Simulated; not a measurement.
**1T-IrS2 monolayer in a perpendicular field**

What dipole does a perpendicular field induce in the 1T-IrS2 monolayer? A positive field points along +c.

Method: plane-wave DFT, PBE-D3(BJ), built-in PAW, in the first sound run; inputs show where later runs differ.

**1. The structure**

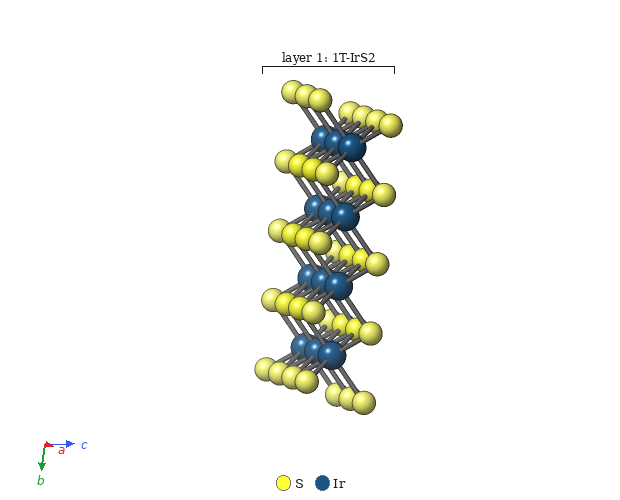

The starting structure, seen from the side, with the c axis across the page (sulfur yellow, iridium blue). 2×3×1 cells are drawn. Some periodic images of atoms are drawn too.

The cell holds 3 atoms: 2 S and 1 Ir. Cell: a = 3.352 Å, b = 3.352 Å, c = 36.228 Å, α = 90.0°, β = 90.0°, γ = 120.0°. Vacuum lies along c.

**2. Relaxation**

The starting cell is a guess, so the in-plane lattice and the atoms are relaxed first, with the slab cut off from its images along the normal.

input.yaml reads:

```yaml
crystal:
  lattice:
    - [3.351707, 0.0, 0.0]
    - [-1.6758535, 2.902663408, 0.0]
    - [0.0, 0.0, 36.2277552382]
  atoms:
    - { symbol: S, position: [0.6666666667, 0.3333333333, 0.4637328449] }
    - { symbol: Ir, position: [0.0, 0.0, 0.5], spin: 1.0 }
    - { symbol: S, position: [0.3333333333, 0.6666666667, 0.5362671551] }
  periodic: [true, true, false]
magnetization:
  spin_polarized: true
kpoints:
  mp_grid: { grid: [12, 12, 1] }
hamiltonian:
  xc: pbe
  dispersion: d3bj
scf:
  occupations: { method: fermi_dirac, width: 0.05 }
  convergence: { dr2_threshold: 1.0e-09 }
relax:
  f_tol: 0.004
  max_steps: 90
  cell: {}
output:
  write_potential: true
  write_density: true
  volumetric_format: npy
```

The run is started by

```sh
$ dft run input.yaml --threads 2 --pin off --max-ram 3072MiB --backend cpu --events-out ev --progress --plain --runs-dir out
```

Numbers of over 12 decimals in the logs are rounded to 6 here.

What it wrote:

```text
Warning: relax.cell: scf.convergence.dr2_threshold = 1e-9 eV is looser than the 1.88134716787e-10 eV advised for a relaxation that steers and ends on the stress (1e-10 eV for each atom of the cell: 3, times the square of relax.cell.stress_2d_tol = 0.05 N/m over 12.6 Å (the atoms' height at the walk's start and 5 Å past either face), 3.960e-2 GPa, over a crystal's default 0.05). What an SCF threshold leaves in a stress goes as its square root, and in the free energy as the threshold itself, and one threshold admits the most on a small cell: [figures from the program's tests cut] Set scf.convergence.dr2_threshold to 1.88134716787e-10 eV or tighter. [rest of the remark cut]
Engine: dft, x86_64-unknown-linux-gnu
Pseudopotentials: kind: paw
Pseudopotential: S, paw, valence charge 6, recommended cutoff 420 eV (normal), S.paw
Pseudopotential: Ir, paw, valence charge 17, recommended cutoff 420 eV (normal), Ir.paw
Functional definition: PBE
  parameter kappa = 0.804
  parameter beta = 0.066725
  exchange = pbe_x(kappa = kappa, mu = beta*pi^2/3)
  correlation = pbe_c(beta = beta)
Crystal: 3 atoms, lattice volume = 352.455 Å³
Basis set: ecut = 420 eV, 6961 PW (Γ), exchange–correlation on 48×48×486 points (8 copies of the dense FFT grid, shifted against one another)
Bands: 19, of which v1, the nominal top of the filled ones, is band 15 counted from 1 (14 counted from 0)
Symmetry: 12 space group operations
Space group: P-3m1 (ITA 164), of the structure as read, at distance tolerance 7.1e-5 Å
Magnetic group: BNS 164.85 (UNI 1315), of the structure as read, at distance tolerance 7.1e-5 Å
k-points: 19 of 144
Non-local potential: S, projectors of the file, l = 0: 2, l = 1: 2, l = 2: 2
Non-local potential: Ir, projectors of the file, l = 0: 3, l = 1: 2, l = 2: 2, l = 3: 1
PAW form: soft (Blöchl's): semilocal exchange-correlation on the pseudo side does not see the compensation charge
PAW one-centre angular grid: S, 110 points (default); XC on 64 Gauss nodes
PAW one-centre angular grid: Ir, 590 points (default); XC on 64 Gauss nodes
Initial density: superposition of atomic densities (neutral atoms: chi_scale 0, normalization atom)
Starting moments: Σ|m| = 1 μB on 1 of 3 sites
Initial wavefunctions: pseudopotential atomic-orbital guess
Functional: x = pbe(κ = 0.804, μ = 0.219515), c = pbe(β = 0.066725)
iter 1 solved again at ethr=2.61e-3 eV; its pass at ethr=3.10e-3 eV (dr2=7.58e-1 eV) is discarded
SCF iter   1: F=—  HF=-13740.566689 eV  |F-HF|=—  |Δ(HF+E_count)|=         —  Δρ=1.28e-2 (↑1.28e-2 ↓8.18e-3)  dr2=7.61e-1  dr2_m=3.12e-2  M=0.964 μB ∫|m|=0.966 μB  β_m=0.30  ethr=2.61e-3  ⟨swp⟩=1.0  Hψ=8274  notcnv=0
Mixer restart at iter 1: flushing history
preconditioner: auto → LDOS  [metal: Δε(μ)=0.028 eV  Ē_g=9.643 eV  σ=0.050 eV  W_gap=0.14  n_scr=20 (ndim 8)  ℏωp=9.1 eV  f_vac=0.814  D(μ)=2.93/eV (n_scr^D=14)]
spin=Collinear: LDOS preconditioning applied to the charge; magnetization (m = ρ↑ − ρ↓) channel mixes plain (no charge-response kernel on spin).
SCF iter   2: F=—  HF=-13740.620761 eV  |F-HF|=—  |Δ(HF+E_count)|=   5.41e-2  Δρ=9.20e-3 (↑9.20e-3 ↓5.56e-3)  dr2=4.02e-1  dr2_m=1.94e-2  M=0.958 μB ∫|m|=0.960 μB  β_m=0.61  ethr=2.61e-3  ⟨swp⟩=2.8  Hψ=879  notcnv=0
SCF iter   3: F=—  HF=-13740.704376 eV  |F-HF|=—  |Δ(HF+E_count)|=   8.36e-2  Δρ=1.90e-3 (↑1.90e-3 ↓1.22e-3)  dr2=2.72e-2  dr2_m=5.36e-3  M=0.926 μB ∫|m|=0.930 μB  β_m=0.80  ethr=1.39e-3  ⟨swp⟩=4.7  Hψ=1750  notcnv=0
SCF iter   4: F=—  HF=-13740.734010 eV  |F-HF|=—  |Δ(HF+E_count)|=         —  Δρ=2.28e-3 (↑2.28e-3 ↓1.97e-3)  dr2=2.26e-2  dr2_m=1.24e-2  M=0.677 μB ∫|m|=0.683 μB  β_m=0.80  ethr=9.39e-5  ⟨swp⟩=4.6  Hψ=2161  notcnv=0
SCF iter   5: F=—  HF=-13740.727581 eV  |F-HF|=—  |Δ(HF+E_count)|=   6.43e-3  Δρ=1.01e-3 (↑9.22e-4 ↓1.01e-3)  dr2=5.72e-3  dr2_m=2.24e-3  M=0.629 μB ∫|m|=0.634 μB  β_m=0.89  ethr=7.78e-5  ⟨swp⟩=4.1  Hψ=1766  notcnv=0
SCF iter   6: F=—  HF=-13740.728403 eV  |F-HF|=—  |Δ(HF+E_count)|=   8.22e-4  Δρ=8.24e-4 (↑8.24e-4 ↓5.77e-4)  dr2=4.07e-3  dr2_m=1.12e-3  M=0.549 μB ∫|m|=0.553 μB  β_m=0.85  ethr=1.97e-5  ⟨swp⟩=3.3  Hψ=1878  notcnv=0
SCF iter   7: F=—  HF=-13740.727722 eV  |F-HF|=—  |Δ(HF+E_count)|=   6.80e-4  Δρ=5.25e-4 (↑5.25e-4 ↓4.03e-4)  dr2=1.87e-3  dr2_m=5.23e-4  M=0.502 μB ∫|m|=0.506 μB  β_m=0.93  ethr=1.40e-5  ⟨swp⟩=2.3  Hψ=1086  notcnv=0
SCF iter   8: F=—  HF=-13740.727269 eV  |F-HF|=—  |Δ(HF+E_count)|=   4.53e-4  Δρ=1.84e-4 (↑1.84e-4 ↓1.69e-4)  dr2=9.38e-5  dr2_m=9.20e-5  M=0.442 μB ∫|m|=0.445 μB  β_m=0.92  ethr=6.44e-6  ⟨swp⟩=3.3  Hψ=1654  notcnv=0
SCF iter   9: F=—  HF=-13740.727269 eV  |F-HF|=—  |Δ(HF+E_count)|=   2.81e-7  Δρ=8.95e-5 (↑7.72e-5 ↓8.95e-5)  dr2=1.01e-5  dr2_m=2.10e-5  M=0.408 μB ∫|m|=0.410 μB  β_m=0.96  ethr=3.23e-7  ⟨swp⟩=3.3  Hψ=1784  notcnv=0
SCF iter  10: F=—  HF=-13740.727289 eV  |F-HF|=—  |Δ(HF+E_count)|=   2.00e-5  Δρ=3.68e-5 (↑3.68e-5 ↓2.81e-5)  dr2=2.13e-6  dr2_m=2.78e-6  M=0.376 μB ∫|m|=0.378 μB  β_m=0.92  ethr=3.48e-8  ⟨swp⟩=3.2  Hψ=1715  notcnv=0
SCF iter  11: F=—  HF=-13740.727291 eV  |F-HF|=—  |Δ(HF+E_count)|=   1.37e-6  Δρ=1.50e-5 (↑1.50e-5 ↓1.19e-5)  dr2=5.46e-7  dr2_m=5.06e-7  M=0.367 μB ∫|m|=0.369 μB  β_m=0.93  ethr=7.36e-9  ⟨swp⟩=3.3  Hψ=1670  notcnv=0
SCF iter  12: F=—  HF=-13740.727291 eV  |F-HF|=—  |Δ(HF+E_count)|=   7.73e-7  Δρ=3.90e-6 (↑3.90e-6 ↓3.36e-6)  dr2=8.92e-8  dr2_m=3.38e-8  M=0.360 μB ∫|m|=0.361 μB  β_m=0.95  ethr=1.88e-9  ⟨swp⟩=3.1  Hψ=1593  notcnv=0
SCF iter  13: F=—  HF=-13740.727291 eV  |F-HF|=—  |Δ(HF+E_count)|=   4.34e-8  Δρ=9.62e-7 (↑9.62e-7 ↓6.14e-7)  dr2=4.86e-9  dr2_m=1.31e-9  M=0.357 μB ∫|m|=0.358 μB  β_m=0.90  ethr=3.07e-10  ⟨swp⟩=3.6  Hψ=1741  notcnv=0
SCF iter  14: F=—  HF=-13740.727291 eV  |F-HF|=—  |Δ(HF+E_count)|=   1.32e-8  Δρ=2.23e-7 (↑2.14e-7 ↓2.23e-7)  dr2=4.87e-10  dr2_m=1.13e-10  M=0.357 μB ∫|m|=0.359 μB  β_m=0.90  ethr=1.68e-11  ⟨swp⟩=3.5  Hψ=1750  notcnv=0
SCF iter  15: F=-13740.727291 eV  HF=-13740.727291 eV  |F-HF|=8.40e-10  |Δ(HF+E_count)|=   1.98e-9  Δρ=4.57e-8 (↑4.57e-8 ↓2.99e-8)  dr2=8.68e-12  dr2_m=2.77e-12  M=0.357 μB ∫|m|=0.359 μB  ethr=1.68e-12  ⟨swp⟩=8.1  Hψ=5632  notcnv=0
SCF 1 converged in 15 iterations: F = -13740.727291 eV  dr2 = 8.68e-12
  greatest PAW one-centre occupation: 1.000 electrons in one spin orbital (limit 2), on the Ir atom at site 1 (counted from 0), in its partial waves of l = 0
[...]
the starting moments were not kept: the SCF closed with an absolute magnetisation of 1.0e-5 μB, where they sum to 1 μB in size (1 site). That is at most 0.1 of that sum. Measured as dr2_m measures the in/out step, that magnetisation stands 2.0e-11 eV from none, at or under the dr2_threshold of 1.0e-9 eV: it is no larger than a step whose dr2_m would equal this threshold.
SCF 3 converged in 9 iterations: F = -13740.927487 eV  dr2 = 7.92e-11
relax step   3: F+E_penalty+E_count = -13740.92748734 eV  Δ(F+E_penalty+E_count) = -6.147e-3 eV  max|allowed force component| = 6.992e-2 eV/Å  Δτ_max = 0.0365 Å  P = +0.137 N/m  Ω = 391.697 Å³  energy of the carried Pulay correction = -9.688e-4 eV  fix = [c, alpha, beta]  reactions: c +0.000 N/m  (9 SCF iters, accepted)
[...]
relax step   4: F+E_penalty+E_count = -13740.92796006 eV  Δ(F+E_penalty+E_count) = -4.727e-4 eV  max|allowed force component| = 6.492e-4 eV/Å  Δτ_max = 0.0077 Å  P = -0.007 N/m  Ω = 391.033 Å³  energy of the carried Pulay correction = -9.533e-4 eV  fix = [c, alpha, beta]  reactions: c -0.000 N/m  (7 SCF iters, accepted)
Initial wavefunctions: pseudopotential atomic-orbital guess (no wavefunctions were taken with the density)
iter 1 solved again at ethr=2.73e-7 eV; its pass at ethr=3.10e-3 eV (dr2=7.90e-5 eV) is discarded
SCF iter   1: F=—  HF=-13740.926851 eV  |F-HF|=—  |Δ(HF+E_count)|=         —  Δρ=7.60e-5 (↑7.60e-5 ↓7.60e-5)  dr2=3.60e-6  dr2_m=1.91e-11  M=0.000 μB ∫|m|=0.000 μB  β_m=0.65  ethr=2.73e-7  ⟨swp⟩=5.6  Hψ=9970  notcnv=0
preconditioner: auto → LDOS  [metal: Δε(μ)=0.099 eV  Ē_g=9.161 eV  σ=0.050 eV  W_gap=0.46  n_scr=18 (ndim 8)  ℏωp=8.6 eV  f_vac=0.826  D(μ)=3.39/eV (n_scr^D=14)]
spin=Collinear: LDOS preconditioning applied to the charge; magnetization (m = ρ↑ − ρ↓) channel mixes plain (no charge-response kernel on spin).
SCF iter   2: F=—  HF=-13740.928658 eV  |F-HF|=—  |Δ(HF+E_count)|=   1.81e-3  Δρ=2.66e-5 (↑2.65e-5 ↓2.66e-5)  dr2=6.88e-7  dr2_m=1.17e-11  M=0.000 μB ∫|m|=0.000 μB  β_m=0.63  ethr=1.24e-8  ⟨swp⟩=3.0  Hψ=1593  notcnv=0
SCF iter   3: F=—  HF=-13740.929056 eV  |F-HF|=—  |Δ(HF+E_count)|=   3.98e-4  Δρ=1.86e-6 (↑1.84e-6 ↓1.86e-6)  dr2=3.65e-8  dr2_m=3.66e-12  M=0.000 μB ∫|m|=0.000 μB  β_m=0.73  ethr=2.37e-9  ⟨swp⟩=3.3  Hψ=1513  notcnv=0
SCF iter   4: F=—  HF=-13740.929080 eV  |F-HF|=—  |Δ(HF+E_count)|=   2.41e-5  Δρ=3.49e-7 (↑3.46e-7 ↓3.49e-7)  dr2=9.00e-10  dr2_m=1.08e-12  M=0.000 μB ∫|m|=0.000 μB  β_m=0.79  ethr=1.26e-10  ⟨swp⟩=4.2  Hψ=1930  notcnv=0
iter 5 met the thresholds in force, and the SCF goes on: an eigenvalue changes by 0.22 meV, over its tolerance of 0.05 meV (output.eigenvalues, Limitations)
SCF iter   5: F=-13740.929080 eV  HF=-13740.929080 eV  |F-HF|=2.66e-8  |Δ(HF+E_count)|=   1.01e-7  Δρ=1.03e-7 (↑1.01e-7 ↓1.03e-7)  dr2=1.84e-10  dr2_m=2.04e-13  M=0.000 μB ∫|m|=0.000 μB  β_m=0.72  ethr=3.10e-12  ⟨swp⟩=15.4  Hψ=6950  notcnv=0
iter 6 met the thresholds in force, and the SCF goes on: an eigenvalue changes by 0.24 meV, over its tolerance of 0.05 meV (output.eigenvalues, Limitations)
SCF iter   6: F=-13740.929080 eV  HF=-13740.929080 eV  |F-HF|=5.54e-9  |Δ(HF+E_count)|=   2.11e-8  Δρ=2.70e-8 (↑2.70e-8 ↓2.32e-8)  dr2=5.18e-12  dr2_m=9.57e-14  M=0.000 μB ∫|m|=0.000 μB  β_m=1.00  ethr=1.00e-12  ⟨swp⟩=7.8  Hψ=4794  notcnv=0
Mixer restart at iter 6: flushing history
SCF iter   7: F=-13740.929080 eV  HF=-13740.929080 eV  |F-HF|=8.55e-11  |Δ(HF+E_count)|=   5.58e-9  Δρ=5.96e-8 (↑5.73e-8 ↓5.96e-8)  dr2=1.15e-10  dr2_m=2.39e-14  M=0.000 μB ∫|m|=0.000 μB  ethr=1.00e-12  ⟨swp⟩=7.9  Hψ=4489  notcnv=0
the starting moments were not kept: the SCF closed with an absolute magnetisation of 6.4e-7 μB, where they sum to 1 μB in size (1 site). That is at most 0.1 of that sum. Measured as dr2_m measures the in/out step, that magnetisation stands 7.3e-14 eV from none, at or under the dr2_threshold of 1.0e-9 eV: it is no larger than a step whose dr2_m would equal this threshold.
SCF 5 converged in 7 iterations: F = -13740.929080 eV  dr2 = 1.15e-10
relax step   5: F+E_penalty+E_count = -13740.92908026 eV  Δ(F+E_penalty+E_count) = -1.120e-3 eV  max|allowed force component| = 1.139e-3 eV/Å  Δτ_max = 0.0000 Å  P = +0.010 N/m  Ω = 391.033 Å³  fix = [c, alpha, beta]  reactions: c +0.000 N/m  stress off target by 9.54e-3 N/m on what of the cell is left free  SCF on the basis re-selected at this cell (its energy is not comparable with the rows above)  (7 SCF iters)
basis re-selected at this cell: Δ(F+E_penalty+E_count) = -1.120e-3 eV, ΔP = +0.016 N/m vs the last step (what re-selecting the basis moved, of the pressure what is left beyond the Pulay correction that the steps carried, after the strain that the cell walked since its last selection, with what the two solves' SCF thresholds leave and, on support functions, any second-order correction that the steps lacked; it is no m [...]
SCF converged after 7 iterations
an eigenvalue changed by more than its tolerance at an iteration that met the thresholds in force, so the SCF went on 2 times, its first undamped step at iteration 6: the last check found none over its tolerance
Magnetization: 0.0000 μB (14.5000 up, 14.5000 down)
Absolute magnetization: 0.0000 μB (∫|ρ↑−ρ↓|, with the PAW one-centre terms)
Spin contamination: 0.0000 ħ² per cell (⟨S²⟩ above its minimum at these occupations)
Per-site moments (μB) at R_I (Å): [(9.940395235403643e-8, 0.977634), (2.9407882470080427e-7, 0.977634), (9.940395234390471e-8, 0.977634)]
Free energy (F): -13740.929080 eV
Harris-Foulkes:  -13740.929080 eV  (|F-HF|=8.55e-11)
Internal energy: -13740.900579 eV  (E = F + TS)
E sigma→0 (E₀):  -13740.914830 eV
Entropy (-TS):   -0.028501 eV (-9.500 meV/atom)
Fermi energy:    -5.806119 eV
--- Per-component energies (eV) ---
  E_band       = -750.614945
  E_kinetic    = 836.264059
  E_local      = -58323.234565  (includes V_loc(G=0)·N_el)
  E_nonlocal   = 130.039156
  E_hartree    = 28660.968619
  E_xc         = -461.199866
  E_vxc        = -473.628748  (∫ρ·V_xc dr)
  E_paw        = -10424.105308  (= ΣΔE_a)
  E_vpaw       = -241.991028  (= ΣTr[D̂ρ^β])
  E_aug_tail   = 0.000067  (compensation charges beyond the density's cutoff)
  E_ewald      = 25841.159979
  E_disp       = -0.792720  (pairwise vdW)
  E_smearing   = -0.028501  (= −TS)
  E_closure    = -0.000000  (closes the sum)
  Σ components = -13740.929080   (vs F -13740.929080, Δ=0.00e0)
--- Forces (eV/Å), atoms counted from 1 ---
  atom   1  S      0.00000000     0.00000000     0.00113878
  atom   2  Ir     0.00000000     0.00000000     0.00000000
  atom   3  S     -0.00000000    -0.00000000    -0.00113878
  max |Σ_I F_I| component: 2.17e-19 eV/Å
--- 2D stress c σ (N/m, compression-positive) ---
        0.009537      -0.000000      -0.000000
       -0.000000       0.009537       0.000000
       -0.000000       0.000000       0.000000
  P = ½ c Tr σ = 0.0095 N/m
--- Band table (eV; the first three rows and the last of 38) ---
  k-point 0 ↑: bands = [... 11 lower, -6.9321, -6.4255, -6.4255, -6.1396, -2.0989, -2.0989, -0.7402, -0.5106]
  k-point 1 ↑: bands = [... 11 lower, -6.9019, -6.7639, -6.2758, -5.7505, -2.5781, -2.2382, -0.5627, -0.3523]
  k-point 2 ↑: bands = [... 11 lower, -7.2744, -6.4549, -6.0490, -5.5158, -3.3354, -2.4986, -0.1304, 0.0093]
  k-point 18 ↓: bands = [... 11 lower, -8.4180, -7.6854, -6.0051, -6.0051, -3.1785, -3.1785, 1.2759, 2.9461]
  the weakly bound empty levels are not read free of the cell's end (no_gap_told)
--- Relaxed structure (4 steps of the walk, 4 accepted, 1 SCFs on fresh bases) ---
  F+E_penalty+E_count = -13740.92908026 eV   max|allowed force component| = 1.139e-3 eV/Å   (the final SCF, on the basis selected at the relaxed cell)
  cell:  # Å, volume = 391.0335 Å³
    - [3.530376, 0.0, 0]
    - [-1.765188, 3.057395, 0]
    - [0, 0, 36.2277552382]
  atoms:
    - { symbol: S, position: [0.666667, 0.333333, 0.466619] }
    - { symbol: Ir, position: [0, 0, 0.5] }
    - { symbol: S, position: [0.333333, 0.666667, 0.533381] }
```

Run time: 54 s. Hardware: 2 threads of AMD EPYC 7B13 (Zen 3), shared host; peak memory 0.77 GiB.

The steps of the relaxation:

| step | energy less that of the first step (eV) | largest force component (eV/Å) | volume (Å³) |
| --- | --- | --- | --- |
| 1 | 0.0000 | 0.2313 | 352.46 |
| 2 | -0.1940 | 0.1113 | 384.22 |
| 3 | -0.2002 | 0.0699 | 391.70 |
| 4 | -0.2007 | 0.0006 | 391.03 |
| 5* | -0.2018 | 0.0011 | 391.03 |

Relaxation steps marked * repeat the geometry before them on a plane-wave basis chosen anew for their cell, so energy and pressure can jump there.

Forces are held to the 12 operations that the run works with; a distortion that breaks them can't arise in this run.

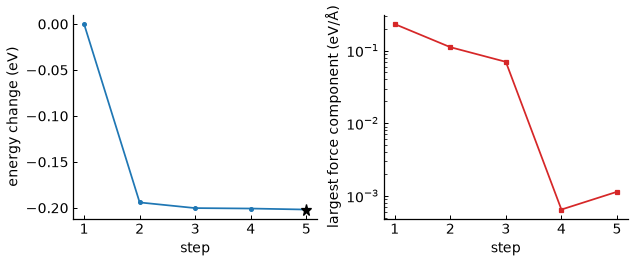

Energy and largest force along the relaxation. Stars mark steps on a basis chosen anew.

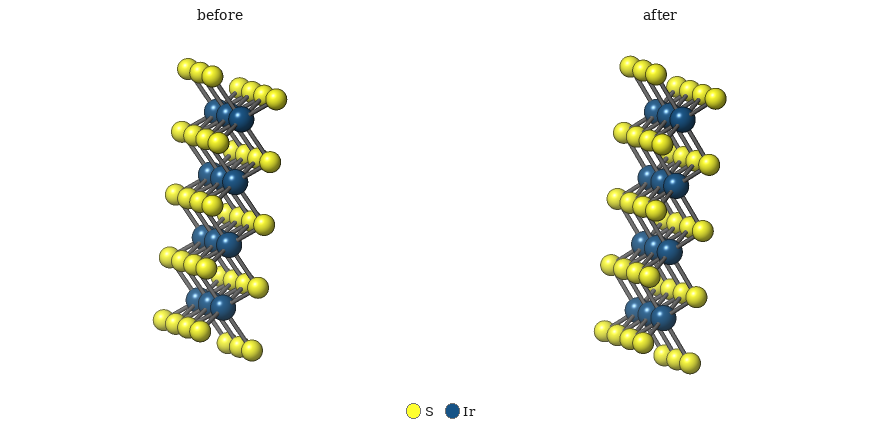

The structure before and after the relaxation, drawn at the same scale.

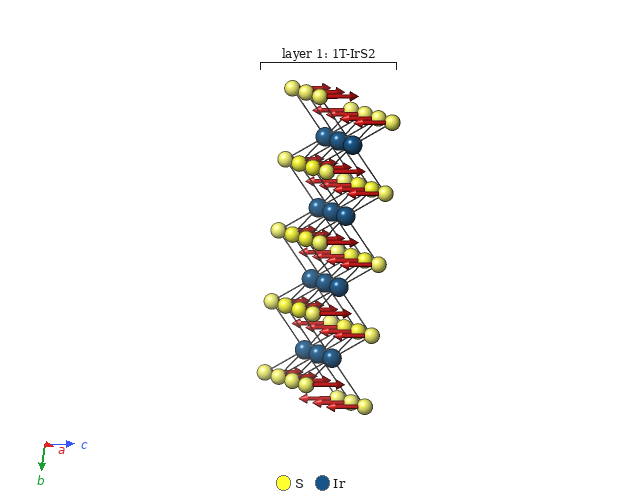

Displacements in the relaxation, exaggerated, measured against the changing cell; the longest in the cell stands for 0.10 Å. 2×3×1 cells are drawn. Some periodic images of atoms are drawn too.

| cell as run | before | after | change |
| --- | --- | --- | --- |
| a (Å) | 3.352 | 3.530 | +5.3 % |
| b (Å) | 3.352 | 3.530 | +5.3 % |

The atoms that moved most (Å, along periodic axes as changes of fractional coordinates times the final cell, across vacuum about the mean position):

| atom | dx | dy | dz | length |
| --- | --- | --- | --- | --- |
| S1 | 0.000 | 0.000 | 0.105 | 0.105 |
| S3 | 0.000 | 0.000 | -0.105 | 0.105 |

Final coordinates:

```xyz
3
Lattice="3.5304 0.0000 0.0000 -1.7652 3.0574 0.0000 0.0000 0.0000 36.2278" Properties=species:S:1:pos:R:3
S     1.7652    1.0191   16.9045
Ir    0.0000    0.0000   18.1139
S     0.0000    2.0383   19.3232
```

This step gave:

```
energy at zero smearing : -13740.9148 eV
```

The lattice constant a goes from 3.352 to 3.530 Å.

(Continued in part 2 of 3.)

[Logs are printed without paths, hosts, clocks, repeated set-up lines and the standing remarks that a program may print on its own settings, such as how far it seeks lower states.]

[Hosts, paths, dates, database ids (printed as entryN), source tags and the programs' standing remarks are cut or masked in the printed files.]

[Maps of the electrostatic potential energy from the program leave out the sawtooth potential of an applied field or a dipole correction, so their vacuum need not be flat; planar profiles and work functions include it.]
